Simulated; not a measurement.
# F3HOSi: molecular dynamics

Purpose: to follow the molecule's vibrations and see whether its bonds hold. The start is relaxed first. Runs: 40 steps of 4 fs under a Langevin thermostat at 200 K; 166 steps of 0.5 fs under a Nosé-Hoover thermostat, set from 300 K to 75 K by a schedule; 166 steps of 1 fs under a Langevin thermostat at 500 K. SMILES of the start: O[Si](F)(F)F.

Program: an electronic-structure code. Level of theory: RHF/STO-3G. These are calculated values, not measurements.

## Step 1: The structure to begin with

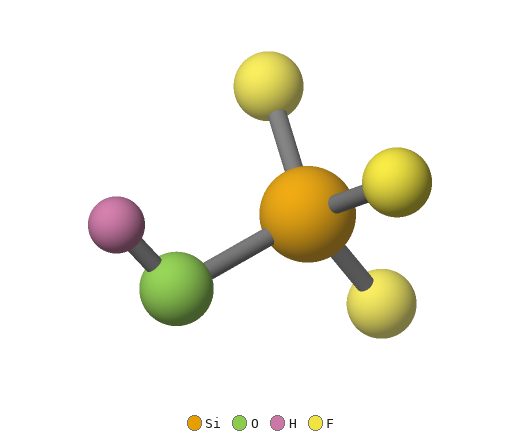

The starting structure, seen from a chosen angle (silicon amber, oxygen green, hydrogen pink, fluorine yellow).

Structure file:

```xyz
6

Si    0.0000    0.0000    0.0000
O     0.0000    0.0000    1.6800
H    -0.9095   -0.2814    2.0171
F     1.4994    0.0000   -0.5295
F    -0.7489    1.2974   -0.5295
F    -0.7489   -1.2974   -0.5295
```

## Step 2: Relaxing the start

File input.yaml:

```yaml
crystal:
  periodic: [false, false, false]
  atoms:
    - { symbol: Si, position_ang: [0.0, 0.0, 0.0] }
    - { symbol: O, position_ang: [0.0, 0.0, 1.68] }
    - { symbol: H, position_ang: [-0.9095, -0.2814, 2.0171] }
    - { symbol: F, position_ang: [1.4994, 0.0, -0.5295] }
    - { symbol: F, position_ang: [-0.7489, 1.2974, -0.5295] }
    - { symbol: F, position_ang: [-0.7489, -1.2974, -0.5295] }
basis:
  gaussian: { orbitals: STO-3G }
hamiltonian:
  xc: hf
relax:
  f_tol: 0.02
  max_steps: 40
```

The run is started by

```console
dft run input.yaml --threads 1 --pin off --max-ram 2048MiB --backend cpu --events-out ev --progress --plain --runs-dir out
```

Log (excerpt; [...] marks lines left out):

```text
Warning: RAYON_NUM_THREADS=1 ignored (pool sized by the plan → 1); use --threads N
[...]
Functional definition: HF
[...]
436 factors; integrals over basis functions are off by at most 8.0e-6 eV
[...]
mean field -17802.42009001 eV, -654.2268713942 hartree, gradient 1.9e-5 eV, S^2 0.000000; 0 other end points of the search recorded, 0 dependent functions left out
[...]
reference -17802.42009001 eV, -654.2268713942 hartree; 25, 25 occupied and 5, 5 virtual orbitals, 436 factors
relax step   1: F+E_penalty+E_count = -17802.42009001 eV  Δ(F+E_penalty+E_count) = +0.000e0 eV  max|allowed force component| = 1.391e0 eV/Å  Δτ_max = 0.0000 Å  (24 SCF iters, accepted)
[...]
relax step   7: F+E_penalty+E_count = -17802.42638424 eV  Δ(F+E_penalty+E_count) = +4.828e-2 eV  max|allowed force component| = 2.164e0 eV/Å  Δτ_max = 0.1472 Å  (28 SCF iters, rejected (line search))
[...]
relax step   8: F+E_penalty+E_count = -17802.47472550 eV  Δ(F+E_penalty+E_count) = -5.657e-5 eV  max|allowed force component| = 1.322e-2 eV/Å  Δτ_max = 0.0050 Å  (24 SCF iters, accepted)
436 factors; integrals over basis functions are off by at most 8.0e-6 eV
[...]
mean field -17802.47472550 eV, -654.2288792112 hartree, gradient 1.2e-5 eV, S^2 0.000000; 1 other end points of the search recorded, 0 dependent functions left out
[...]
reference -17802.47472550 eV, -654.2288792112 hartree; 25, 25 occupied and 5, 5 virtual orbitals, 436 factors
Total energy: -17802.47472550 eV, -654.2288792112 hartree
Atom 0 at    -0.009697    -0.016161     0.020501 Å, force    -0.001984    -0.002286     0.007047 eV/Å
Atom 1 at     0.015781    -0.056781     1.662723 Å, force    -0.013221    -0.006038    -0.007289 eV/Å
Atom 2 at    -0.889350    -0.200998     2.014027 Å, force     0.009432     0.007075     0.000682 eV/Å
Atom 3 at     1.490295     0.014175    -0.495265 Å, force     0.001114     0.000634    -0.002556 eV/Å
Atom 4 at    -0.768180     1.270329    -0.519280 Å, force     0.000479     0.000420     0.002389 eV/Å
Atom 5 at    -0.746749    -1.291963    -0.574106 Å, force     0.004180     0.000195    -0.000274 eV/Å
Dipole moment:    -0.251800    -0.039560     0.106109 e Å
```

It took 3.6 s on 1 thread of Intel Xeon 6975P-C (Granite Rapids), shared host; peak memory 0.12 GiB.

Relaxation path:

| step | energy from step 1 (eV) | largest force component (eV/Å) |
| --- | --- | --- |
| 1 | 0.0000 | 1.3906 |
| 2 | -0.0429 | 0.7314 |
| 3 | -0.0509 | 0.1081 |
| 4 | -0.0523 | 0.2293 |
| 5 | -0.0535 | 0.0249 |
| 6 | -0.0546 | 0.0125 |
| 7x | -0.0063 | 2.1639 |
| 8 | -0.0546 | 0.0132 |

Step 1 is the start. 1 step was tried and not accepted (7; marked x where the table lists them).

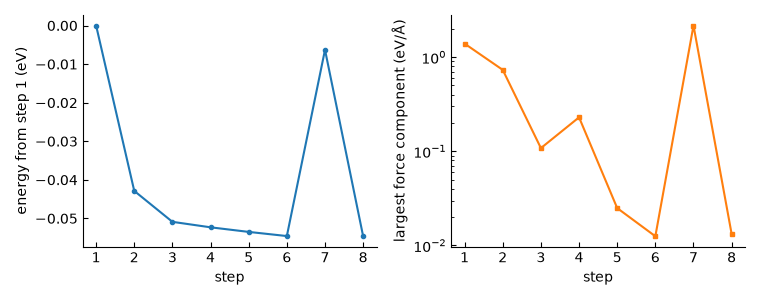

How energy and force went from step to step.

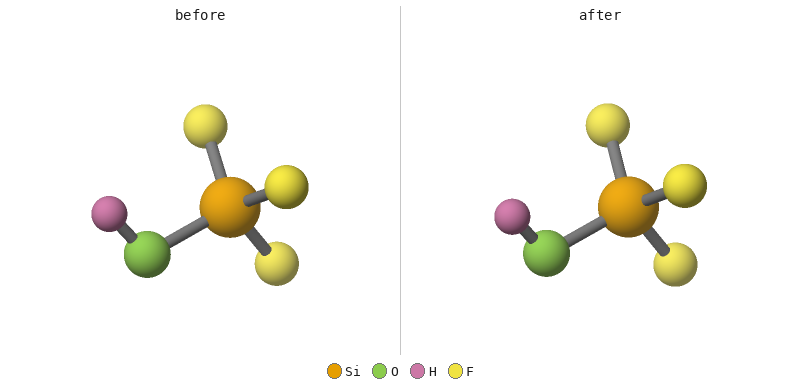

The structure before (left) and after (right), drawn at the same scale.

After: Bond lengths: Si1–O2 1.643 Å, O2–H3 0.982 Å, Si1–F4 1.586 Å, Si1–F5 1.588 Å, Si1–F6 1.589 Å. Angles: Si1–O2–H3 110.3°, O2–Si1–F4 108.1°, O2–Si1–F5 111.5°, O2–Si1–F6 111.2°, F4–Si1–F5 109.0°, F4–Si1–F6 109.4°, F5–Si1–F6 107.6°.

## Step 3: Run 1

40 steps of 4 fs under a Langevin thermostat at 200 K, from the relaxed start.

File input.yaml:

```yaml
crystal:
  periodic: [false, false, false]
  atoms:
    - { symbol: Si, position_ang: [-0.009697, -0.016161, 0.020501] }
    - { symbol: O, position_ang: [0.015781, -0.056781, 1.662723] }
    - { symbol: H, position_ang: [-0.88935, -0.200998, 2.014027] }
    - { symbol: F, position_ang: [1.490295, 0.014175, -0.495265] }
    - { symbol: F, position_ang: [-0.76818, 1.270329, -0.51928] }
    - { symbol: F, position_ang: [-0.746749, -1.291963, -0.574106] }
basis:
  gaussian: { orbitals: STO-3G }
hamiltonian:
  xc: hf
md:
  timestep: 4.0
  n_steps: 40
  ensemble: nvt_langevin
  temperature: 200.0
  initial_velocities: maxwell_boltzmann
  seed: 954447
  friction: 0.005
```

The run is started by

```console
dft run input.yaml --threads 1 --pin off --max-ram 2048MiB --backend cpu --events-out ev --progress --plain --runs-dir out
```

Log (excerpt; [...] marks lines left out):

```text
Warning: RAYON_NUM_THREADS=1 ignored (pool sized by the plan → 1); use --threads N
[...]
[... 1 set-up line as earlier in the session ...]
[...]
437 factors; integrals over basis functions are off by at most 8.2e-6 eV
[...]
mean field -17802.47473383 eV, -654.2288795174 hartree, gradient 8.9e-5 eV, S^2 0.000000; 0 other end points of the search recorded, 0 dependent functions left out
[...]
reference -17802.47473383 eV, -654.2288795174 hartree; 25, 25 occupied and 5, 5 virtual orbitals, 437 factors
md step     0: t =     0.00 fs  T =   166.7 K  F+E_penalty+E_count = -17802.47473383 eV  E_kin = 0.129260 eV  (22 SCF iters)
[...]
md step    10: t =    40.00 fs  T = 14026439.0 K  F+E_penalty+E_count = -17784.03366318 eV  E_kin = 10878.344944 eV  (133 SCF iters)
[...]
md step    20: t =    80.00 fs  T = 9376916.3 K  F+E_penalty+E_count = -17784.07946422 eV  E_kin = 7272.361160 eV  (228 SCF iters)
[...]
md step    30: t =   120.00 fs  T = 6295543.5 K  F+E_penalty+E_count = -17784.01098343 eV  E_kin = 4882.571707 eV  (169 SCF iters)
[...]
md step    39: t =   156.00 fs  T = 4385746.3 K  F+E_penalty+E_count = -17784.04756528 eV  E_kin = 3401.409351 eV  (206 SCF iters)
[...]
md step    40: t =   160.00 fs  T = 4217474.1 K  F+E_penalty+E_count = -17784.06885239 eV  E_kin = 3270.904203 eV  (248 SCF iters)
Total energy: -17784.06885239 eV, -653.5524758506 hartree
Atom 0 at     0.017881     0.160727     0.126394 Å, force     1.013455     0.459085     0.537979 eV/Å
Atom 1 at   101.323329   -18.441809   -22.394512 Å, force    -0.000000     0.000000     0.000000 eV/Å
Atom 2 at -1613.142533   292.851231   384.460517 Å, force     0.000002    -0.000000    -0.000001 eV/Å
Atom 3 at     1.498341     0.214786    -0.518372 Å, force     0.090397    -0.123457     0.166653 eV/Å
Atom 4 at    -0.614215     1.512212    -0.445103 Å, force    -0.471624     0.545048    -0.128736 eV/Å
Atom 5 at    -0.688822    -0.990102    -0.702145 Å, force    -0.632230    -0.880676    -0.575895 eV/Å
Dipole moment:    67.420589   -12.300983   -15.660554 e Å
```

Wall time 30 s (1 thread of Intel Xeon 6975P-C (Granite Rapids), shared host); peak memory 0.1 GiB.

## Step 4: Frames and traces

The trajectory, every 3 steps (energies from step 0):

| time (fs) | T (K) | potential energy change (meV/atom) |
| --- | --- | --- |
| 0.0 | 167 | 0.0 |
| 12.0 | 4520581 | 9717.2 |
| 24.0 | 16486801 | 3074.2 |
| 36.0 | 14606717 | 3083.2 |
| 48.0 | 12936748 | 3074.6 |
| 60.0 | 11460981 | 3082.1 |
| 72.0 | 10155883 | 3093.0 |
| 84.0 | 9012476 | 3075.1 |
| 96.0 | 7998280 | 3085.1 |
| 108.0 | 7093021 | 3086.0 |
| 120.0 | 6295544 | 3077.3 |
| 132.0 | 5583257 | 3086.3 |
| 144.0 | 4946176 | 3083.8 |
| 156.0 | 4385746 | 3071.2 |
| 160.0 | 4217474 | 3067.6 |

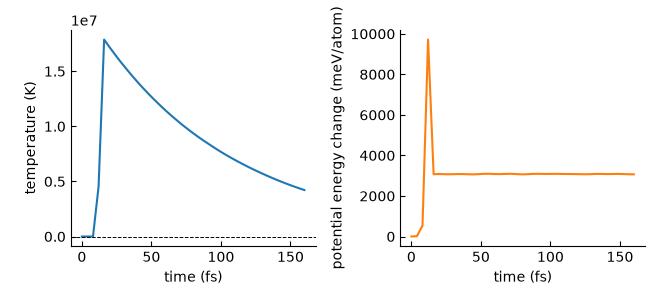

Traces against time; each panel has its own scale. The dashed line is the set temperature.

Bonds that form or break, judged by distance (formed within 1.15 times the sum of covalent radii and held on average over 12 fs, broken when stretched by half; pairs already stretched at the start don't count as bonds):

| time (fs) | bond | event |
| --- | --- | --- |
| 16.0 | Si1–O2 | breaks |
| 16.0 | O2–H3 | breaks |

Reading of run 1. The run blows up, reaching 17874315 K, so it describes no real motion.

## Step 5: Run 2

166 steps of 0.5 fs under a Nosé-Hoover thermostat, set from 300 K to 75 K by a schedule, from the relaxed start.

input.yaml, as its differences from that of step 3:

```diff
@@ -14,8 +14,11 @@
 md:
-  timestep: 4.0
-  n_steps: 40
-  ensemble: nvt_langevin
-  temperature: 200.0
+  timestep: 0.5
+  n_steps: 166
+  ensemble: nvt_nose_hoover
+  temperature: 300.0
   initial_velocities: maxwell_boltzmann
-  seed: 954447
-  friction: 0.005
+  seed: 9399
+  nose_hoover: { tau: 20.0, chain_length: 1 }
+  temperature_schedule:
+    - { n_steps: 41, end_temperature: 300.0 }
+    - { n_steps: 125, end_temperature: 75.0 }
```

The run is started by

```console
dft run input.yaml --threads 1 --pin off --max-ram 2048MiB --backend cpu --events-out ev --progress --plain --runs-dir out
```

Log (excerpt; [...] marks lines left out):

```text
Warning: RAYON_NUM_THREADS=1 ignored (pool sized by the plan → 1); use --threads N
[...]
[... 1 set-up line as earlier in the session ...]
[...]
437 factors; integrals over basis functions are off by at most 8.2e-6 eV
[...]
mean field -17802.47473383 eV, -654.2288795174 hartree, gradient 8.9e-5 eV, S^2 0.000000; 0 other end points of the search recorded, 0 dependent functions left out
[...]
reference -17802.47473383 eV, -654.2288795174 hartree; 25, 25 occupied and 5, 5 virtual orbitals, 437 factors
md step     0: t =     0.00 fs  T =   300.0 K (target 300.0 K)  F+E_penalty+E_count = -17802.47473383 eV  E_kin = 0.155112 eV  conserved = -17802.31962183 eV  (22 SCF iters)
[...]
md step    20: t =    10.00 fs  T =    96.5 K (target 300.0 K)  F+E_penalty+E_count = -17802.36441113 eV  E_kin = 0.049885 eV  conserved = -17802.31876629 eV  (25 SCF iters)
[...]
md step    40: t =    20.00 fs  T =   151.4 K (target 300.0 K)  F+E_penalty+E_count = -17802.35957341 eV  E_kin = 0.078261 eV  conserved = -17802.31898439 eV  (25 SCF iters)
[...]
md step    60: t =    30.00 fs  T =   283.8 K (target 266.7 K)  F+E_penalty+E_count = -17802.38401250 eV  E_kin = 0.146745 eV  conserved = -17802.31905166 eV  (25 SCF iters)
[...]
md step    80: t =    40.00 fs  T =   196.9 K (target 230.7 K)  F+E_penalty+E_count = -17802.26539470 eV  E_kin = 0.101823 eV  conserved = -17802.31788463 eV  (24 SCF iters)
md step    81: t =    40.50 fs  T =   207.0 K (target 228.9 K)  F+E_penalty+E_count = -17802.26694673 eV  E_kin = 0.107022 eV  conserved = -17802.31758648 eV  (24 SCF iters)
md step    82: t =    41.00 fs  T =   246.7 K (target 227.1 K)  F+E_penalty+E_count = -17802.28411264 eV  E_kin = 0.127557 eV  conserved = -17802.31798724 eV  (25 SCF iters)
```

## Step 6: More of the same log: dynamics from the start

Output, continued (excerpt; [...] marks lines left out):

```text
md step    83: t =    41.50 fs  T =   306.1 K (target 225.3 K)  F+E_penalty+E_count = -17802.31100245 eV  E_kin = 0.158251 eV  conserved = -17802.31875719 eV  (25 SCF iters)
[...]
md step   104: t =    52.00 fs  T =   261.9 K (target 187.5 K)  F+E_penalty+E_count = -17802.20940471 eV  E_kin = 0.135415 eV  conserved = -17802.31734125 eV  (24 SCF iters)
[...]
md step   125: t =    62.50 fs  T =   435.8 K (target 149.7 K)  F+E_penalty+E_count = -17802.36078357 eV  E_kin = 0.225347 eV  conserved = -17802.31900393 eV  (24 SCF iters)
[...]
md step   146: t =    73.00 fs  T =   162.2 K (target 111.9 K)  F+E_penalty+E_count = -17802.32026874 eV  E_kin = 0.083863 eV  conserved = -17802.31940832 eV  (25 SCF iters)
[...]
md step   165: t =    82.50 fs  T =   108.2 K (target 77.7 K)  F+E_penalty+E_count = -17802.39236269 eV  E_kin = 0.055949 eV  conserved = -17802.31904163 eV  (25 SCF iters)
[...]
md step   166: t =    83.00 fs  T =    96.3 K (target 75.9 K)  F+E_penalty+E_count = -17802.38987603 eV  E_kin = 0.049808 eV  conserved = -17802.31899648 eV  (46 SCF iters)
Total energy: -17802.38987603 eV, -654.2257610508 hartree
Atom 0 at     0.004940    -0.041420     0.015712 Å, force     0.727184     1.786742     0.354521 eV/Å
Atom 1 at    -0.048966    -0.056447     1.678376 Å, force    -0.820261     0.732003    -0.197159 eV/Å
Atom 2 at    -0.801940     0.555066     1.943755 Å, force     1.011253    -0.816512    -0.235323 eV/Å
Atom 3 at     1.519542    -0.000130    -0.537014 Å, force    -1.004165    -0.050490     0.454309 eV/Å
Atom 4 at    -0.795444     1.273675    -0.463425 Å, force     0.517148    -0.651436     0.093950 eV/Å
Atom 5 at    -0.720482    -1.284059    -0.590586 Å, force    -0.431159    -1.000307    -0.470299 eV/Å
Dipole moment:    -0.154590     0.112051     0.064900 e Å
```

It took 48 s on 1 thread of Intel Xeon 6975P-C (Granite Rapids), shared host; peak memory 0.091 GiB.

## Step 7: What the atoms did

The trajectory, every 12 steps (energies from step 0):

| time (fs) | T (K) | potential energy change (meV/atom) | conserved energy change (meV/atom) |
| --- | --- | --- | --- |
| 0.0 | 300 | 0.0 | 0.00 |
| 6.0 | 99 | 17.7 | 0.15 |
| 12.0 | 181 | 11.6 | 0.05 |
| 18.0 | 211 | 12.8 | 0.10 |
| 24.0 | 105 | 24.9 | 0.12 |
| 30.0 | 284 | 15.1 | 0.10 |
| 36.0 | 177 | 32.6 | 0.24 |
| 42.0 | 363 | 23.2 | 0.05 |
| 48.0 | 560 | 18.0 | 0.35 |
| 54.0 | 269 | 42.8 | 0.09 |
| 60.0 | 410 | 26.7 | 0.28 |
| 66.0 | 273 | 24.8 | 0.08 |
| 72.0 | 116 | 31.1 | 0.17 |
| 78.0 | 205 | 13.7 | 0.06 |
| 83.0 | 96 | 14.1 | 0.10 |

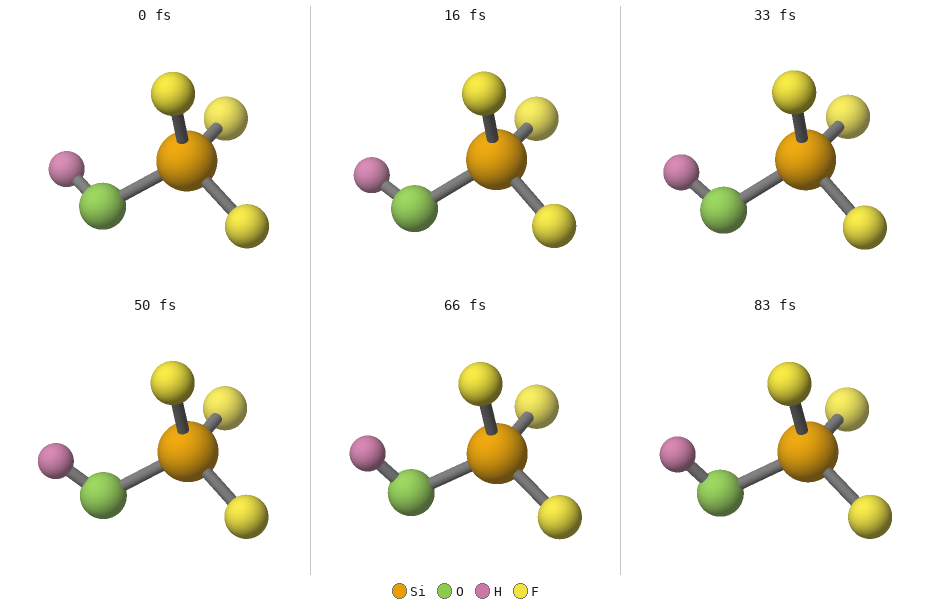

Six frames of the run, seen from a chosen angle. Sticks join atoms within a bonding distance in each frame.

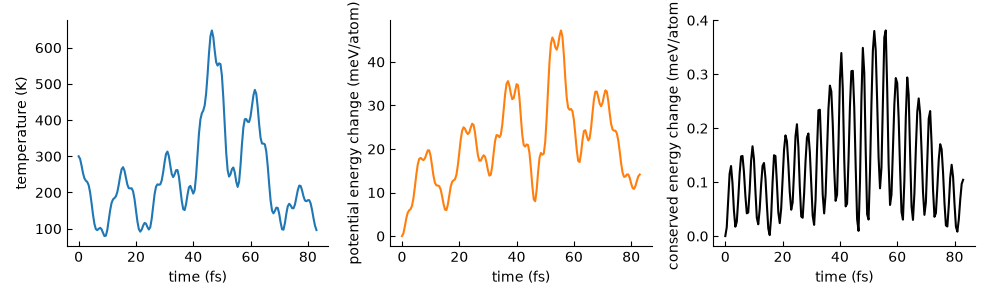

Traces against time; each panel has its own scale.

## Step 8: Frames from the trajectory

Extended XYZ, with forces in eV/Å:

```xyz
6
time_fs=10.5 T=123 dE=0.0968
Si   -0.027    0.002    0.031    0.244   -2.298   -1.264
O     0.049   -0.067    1.631    0.735    0.104    0.913
H    -0.818   -0.100    2.045   -0.990   -0.053    0.572
F     1.468    0.017   -0.466    0.471    0.047   -0.270
F    -0.752    1.258   -0.526   -0.830    1.245   -0.412
F    -0.747   -1.305   -0.587    0.370    0.955    0.462
6
time_fs=21.0 T=99 dE=0.1452
Si   -0.039   -0.040    0.008    0.457    2.893    1.592
O     0.077   -0.075    1.671   -1.628    0.106    0.021
H    -0.819    0.003    2.130    1.322   -0.119   -0.975
F     1.469    0.021   -0.449    0.433   -0.111   -0.422
F    -0.770    1.296   -0.550    0.403   -1.182    0.531
F    -0.735   -1.284   -0.584   -0.986   -1.586   -0.747
6
time_fs=31.0 T=313 dE=0.0846
Si   -0.036   -0.014    0.024    0.487   -0.477   -0.347
O     0.083   -0.083    1.683   -0.542    0.164   -0.864
H    -0.805    0.115    2.052   -0.132   -0.008    0.342
F     1.492    0.022   -0.452   -0.489   -0.049   -0.154
F    -0.779    1.291   -0.553    0.219   -0.646    0.477
F    -0.760   -1.318   -0.608    0.457    1.017    0.546
6
time_fs=41.5 T=306 dE=0.1637
Si   -0.012    0.009    0.037   -0.432   -3.126   -1.379
O     0.045   -0.081    1.654    1.253   -0.365   -0.050
H    -0.742    0.218    2.109   -1.300    0.458    0.513
F     1.500    0.019   -0.467   -0.304    0.036    0.005
F    -0.780    1.250   -0.531   -0.454    0.975   -0.169
F    -0.774   -1.315   -0.613    1.238    2.022    1.080
6
time_fs=52.0 T=262 dE=0.2653
Si    0.006   -0.052    0.010    0.580    4.235    1.767
O     0.000   -0.075    1.652   -1.584    0.889    1.111
H    -0.825    0.386    2.037    1.849   -1.047   -1.131
F     1.495    0.016   -0.488    0.496   -0.147   -0.229
F    -0.798    1.235   -0.506    0.460   -0.259    0.178
F    -0.736   -1.221   -0.571   -1.801   -3.671   -1.697
6
time_fs=62.0 T=473 dE=0.1020
Si    0.033   -0.021    0.024   -0.705   -0.808   -0.456
O    -0.038   -0.069    1.659    0.194    0.137   -0.010
H    -0.826    0.478    1.855   -0.263    0.124    0.751
F     1.511    0.008   -0.518    0.406    0.011   -0.087
F    -0.800    1.222   -0.477    0.012    0.753   -0.168
F    -0.756   -1.258   -0.587    0.357   -0.217   -0.030
6
time_fs=72.5 T=142 dE=0.1691
Si    0.034   -0.008    0.028   -1.361   -2.018   -0.586
O    -0.066   -0.053    1.672    1.578   -0.930   -0.441
H    -0.776    0.486    2.035   -0.867    0.700    0.014
F     1.535    0.002   -0.542   -0.739    0.052    0.507
F    -0.800    1.242   -0.461    0.054    0.626   -0.326
F    -0.762   -1.304   -0.606    1.334    1.569    0.832
6
time_fs=83.0 T=96 dE=0.0849
Si    0.005   -0.041    0.016    0.727    1.787    0.354
O    -0.049   -0.056    1.678   -0.820    0.732   -0.197
H    -0.802    0.555    1.944    1.011   -0.817   -0.235
F     1.520    0.000   -0.537   -1.004   -0.051    0.454
F    -0.795    1.274   -0.463    0.517   -0.651    0.094
F    -0.721   -1.284   -0.591   -0.431   -1.000   -0.470
```

On run 2: The set-point goes from 300 to 75 K in 83 fs, and the last tenth of the run averages 172 K. Such a rate, of order 10^15 K/s, is far beyond any furnace or quench, and the atoms lag the set-point. The conserved energy strays from its start by at most 0.38 meV/atom, 1.8 % of the mean kinetic energy, so a step of 0.5 fs is short enough over this time. No bond forms or breaks.

## Step 9: Run 3

166 steps of 1 fs under a Langevin thermostat at 500 K, starting from the last frame of an earlier run, with new velocities.

File input.yaml:

```yaml
crystal:
  periodic: [false, false, false]
  atoms:
    - { symbol: Si, position_ang: [0.00494, -0.04142, 0.015712] }
    - { symbol: O, position_ang: [-0.048966, -0.056447, 1.678376] }
    - { symbol: H, position_ang: [-0.80194, 0.555066, 1.943755] }
    - { symbol: F, position_ang: [1.519542, -0.00013, -0.537014] }
    - { symbol: F, position_ang: [-0.795444, 1.273675, -0.463425] }
    - { symbol: F, position_ang: [-0.720482, -1.284059, -0.590586] }
basis:
  gaussian: { orbitals: STO-3G }
hamiltonian:
  xc: hf
md:
  timestep: 1.0
  n_steps: 166
  ensemble: nvt_langevin
  temperature: 500.0
  initial_velocities: maxwell_boltzmann
  seed: 570110
  friction: 0.02
```

The run is started by

```console
dft run input.yaml --threads 1 --pin off --max-ram 2048MiB --backend cpu --events-out ev --progress --plain --runs-dir out
```

Log (excerpt; [...] marks lines left out):

```text
Warning: RAYON_NUM_THREADS=1 ignored (pool sized by the plan → 1); use --threads N
[...]
[... 1 set-up line as earlier in the session ...]
[...]
439 factors; integrals over basis functions are off by at most 5.2e-6 eV
[...]
mean field -17802.38988727 eV, -654.2257614640 hartree, gradient 3.8e-5 eV, S^2 0.000000; 0 other end points of the search recorded, 0 dependent functions left out
[...]
reference -17802.38988727 eV, -654.2257614640 hartree; 25, 25 occupied and 5, 5 virtual orbitals, 439 factors
md step     0: t =     0.00 fs  T =   416.7 K  F+E_penalty+E_count = -17802.38988727 eV  E_kin = 0.323150 eV  (28 SCF iters)
[...]
md step    20: t =    20.00 fs  T =   513.2 K  F+E_penalty+E_count = -17802.25775449 eV  E_kin = 0.397992 eV  (23 SCF iters)
[...]
md step    40: t =    40.00 fs  T =   344.7 K  F+E_penalty+E_count = -17802.13001518 eV  E_kin = 0.267326 eV  (24 SCF iters)
[...]
md step    60: t =    60.00 fs  T =   570.1 K  F+E_penalty+E_count = -17802.25141292 eV  E_kin = 0.442149 eV  (46 SCF iters)
[...]
md step    80: t =    80.00 fs  T =   354.3 K  F+E_penalty+E_count = -17802.15453279 eV  E_kin = 0.274756 eV  (23 SCF iters)
md step    81: t =    81.00 fs  T =   339.2 K  F+E_penalty+E_count = -17802.13491104 eV  E_kin = 0.263037 eV  (23 SCF iters)
md step    82: t =    82.00 fs  T =   350.2 K  F+E_penalty+E_count = -17802.16174945 eV  E_kin = 0.271593 eV  (23 SCF iters)
```

(Part 1 of 2 ends here.)
